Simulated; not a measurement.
**Run report: C3H2F2O, single-point calculation**

- system: C3H2F2O
- method: RPA (PBE)/def2-SVP, RKS

The geometry comes from this level: GFN2-xTB.

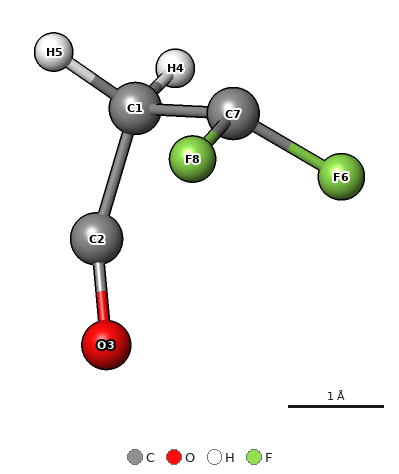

Fig. 1: The structure (ball-and-stick view, seen at a tilt; atoms are numbered from 1 in the order of the input).

## The input
```yaml
basis:
  gaussian:
    orbitals: def2-SVP
crystal:
  periodic: [false, false, false]
  atoms:
    - {symbol: C, position_ang: [-0.114810, 0.420680, 0.603010]}
    - {symbol: C, position_ang: [0.804800, -0.688660, 0.753310]}
    - {symbol: O, position_ang: [1.353970, -1.586240, 0.265970]}
    - {symbol: H, position_ang: [-0.956130, 0.306350, 1.286540]}
    - {symbol: H, position_ang: [0.399120, 1.358730, 0.813270]}
    - {symbol: F, position_ang: [-1.290030, -0.729730, -1.156610]}
    - {symbol: C, position_ang: [-0.581060, 0.375530, -0.813930]}
    - {symbol: F, position_ang: [0.384140, 0.543330, -1.751560]}
hamiltonian:
  xc: {name: PBE}
correlation:
  method: rpa
  frozen_orbitals: {C: 1, F: 1, H: 0, O: 1}
```

Launch command:
```bash
dft run molecule.yaml --threads 1 --pin off --max-ram 2610MiB --events-out events.jsonl --progress --plain --runs-dir runs
```

## The program's output
```
Functional definition: PBE
  name "PBE"
  parameter kappa = 0.804
  parameter beta = 0.06672455060314922
  exchange = pbe_x(kappa = kappa, mu = beta*pi^2/3)
  correlation = pbe_c(beta = beta)
927 factors; integrals over basis functions are off by at most 1.3e-3 eV
mean field evaluation 1: about -10597.1310 eV, gradient 4.9e1 eV
mean field evaluation 2: about -10597.1207 eV, gradient 4.9e1 eV
mean field evaluation 4: about -10590.9654 eV, gradient 5.8e1 eV
mean field evaluation 8: about -10602.0130 eV, gradient 2.7e0 eV
mean field evaluation 16: about -10602.0335 eV, gradient 1.4e-3 eV
mean field -10602.03347951 eV, -389.6175440554 hartree, gradient 5.2e-6 eV, S^2 0.000000; 0 other end points of the search recorded, 0 dependent functions left out
6 core orbitals not correlated: weight in the atoms' cores, before any rotation towards them, 1.000 or more for the frozen orbitals, at most 0.000 for the correlated occupied ones
reference -10557.02461364 eV, -387.9634987430 hartree; 17, 17 occupied and 71, 71 virtual orbitals, 927 factors
Total energy: -10596.51804454 eV, -389.4148555590 hartree
```

## Summary

| quantity | value |
| --- | --- |
| outcome | converged |
| total energy | −389.414856 hartree |
| SCF energy | −389.617545 hartree |
| correlation energy | −1.451357 hartree |
| basis functions | 94 |
| SCF solution under orbital rotations | stable |
| hardware | 1 thread of Intel Xeon @ 2.70GHz, 189 GiB of memory available, shared host |
| wall time | 6 s |
| peak memory | 0.17 GiB |
